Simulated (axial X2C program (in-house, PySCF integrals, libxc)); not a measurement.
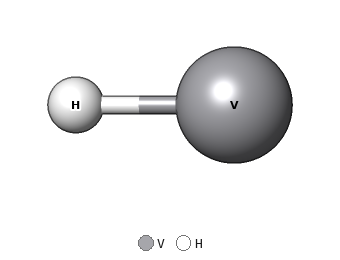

Fig. 1: The molecule at the reference distance of 1.682 Å.

Relativistic diatomic calculation, with input and output: VH

VH, single determinant with Ω = 1 (not the lowest found). Computed at this level: PBE0, two-component X2C with atomic mean-field Coulomb and Gaunt terms, V dyall-cv3z, H dyall-v3z (cores contracted) (axial X2C program (in-house, PySCF integrals, libxc)).

### The input
```
{"zs": [23, 1], "q": 0, "bas": ["dyall-cv3z", "dyall-v3z"], "levels": ["PBE0", "HF", "r2SCAN0"], "cc": true, "r0": 1.66, "thr": -2.0, "nmax": 90, "npts": 10, "nst": 2, "ntry": 6}
```

The line is the task of a batch: nuclear charges, charge, bases, the levels to run, a first guess of the distance and further settings. This report covers PBE0 with spin-orbit coupling. The log is that of the reference distance 1.682 Å.

Launched within a batch (the task file carries these settings):
```bash
python <driver script> task.json out
```

### The program's output
```
two-component X2C + atomic mean field  PBE0
basis functions 133  fitting functions 735  grid points 5072
iter        total energy     max residual
   1       -949.138447945     6.21e-01
   2       -949.371659064     1.53e-02
   3       -949.369187180     3.13e-02
   4       -949.372763893     9.86e-04
   5       -949.372772342     4.12e-04
   6       -949.372774076     1.23e-04
   7       -949.372774178     1.70e-05
   8       -949.372774186     7.27e-06
   9       -949.372774187     1.67e-06
converged
one-electron -1318.33121039  Coulomb 407.82060445  exact exchange -11.23895313  xc functional -34.63434825  nuclear repulsion 7.23607363  atomic mean-field constant -0.22494050
```

### The points of the curve

| R (Å) | E (hartree) | dipole (D; origin at the first atom, positive when the second is positive) | highest filled (eV) | lowest empty (eV) |
| --- | --- | --- | --- | --- |
| 1.463 | −949.358639 | −2.48 | −4.99 | −1.51 |
| 1.531 | −949.366149 | −2.66 | −5.02 | −1.54 |
| 1.581 | −949.369719 | −2.79 | −5.05 | −1.59 |
| 1.631 | −949.371843 | −2.93 | −5.07 | −1.66 |
| 1.682 | −949.372774 | −3.07 | −5.10 | −1.74 |
| 1.741 | −949.372624 | −3.23 | −5.13 | −1.82 |
| 1.800 | −949.371407 | −3.39 | −5.16 | −1.89 |
| 1.875 | −949.368633 | −3.58 | −5.19 | −1.99 |
| 1.968 | −949.363917 | −3.82 | −5.24 | −2.10 |

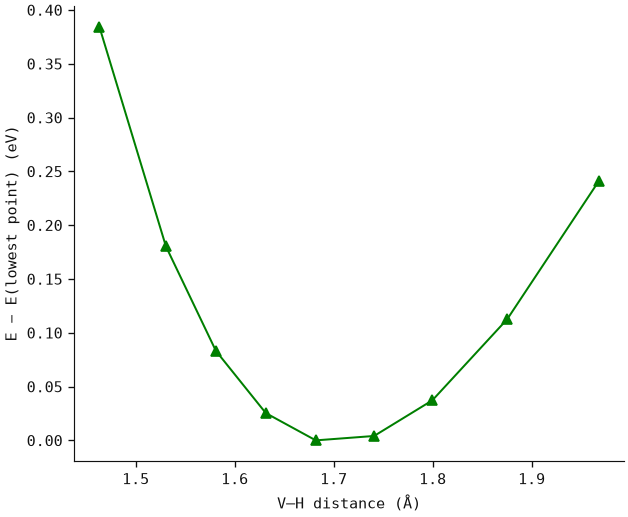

Fig. 2: Energy at 9 bond lengths, for one set of occupations held fixed; the line joins the points. A polynomial of degree 6 through 9 points gives rₑ = 1.704 Å, ωₑ = 1632 cm⁻¹, ωₑxₑ = 27 cm⁻¹ and Bₑ = 5.877 cm⁻¹. The minimum lies 2.27 eV below V + H, each computed as one determinant at the same level.

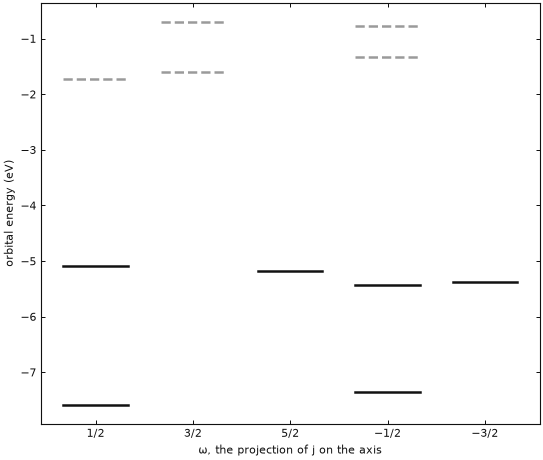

Fig. 3: Orbital energies near the frontier at 1.68 Å, filled (solid) and empty (dashed). The highest filled spinor (1/2; 51 % V s, 41 % V d) lies at −5.10 eV, the lowest empty one (1/2; 58 % V p, 24 % V d) at −1.74 eV.

### Results in brief

- outcome: converged
- bond length rₑ: 1.704 Å
- ωₑ: 1632 cm⁻¹
- energy at the minimum: −949.37286 hartree
- depth below the fragments: 2.27 eV
- hardware: 1 thread of Arm Neoverse N1, 24 GiB of memory available, shared host
- wall time: 3.9 s

### Notes

Limits: 9 of the 10 points asked for were kept.
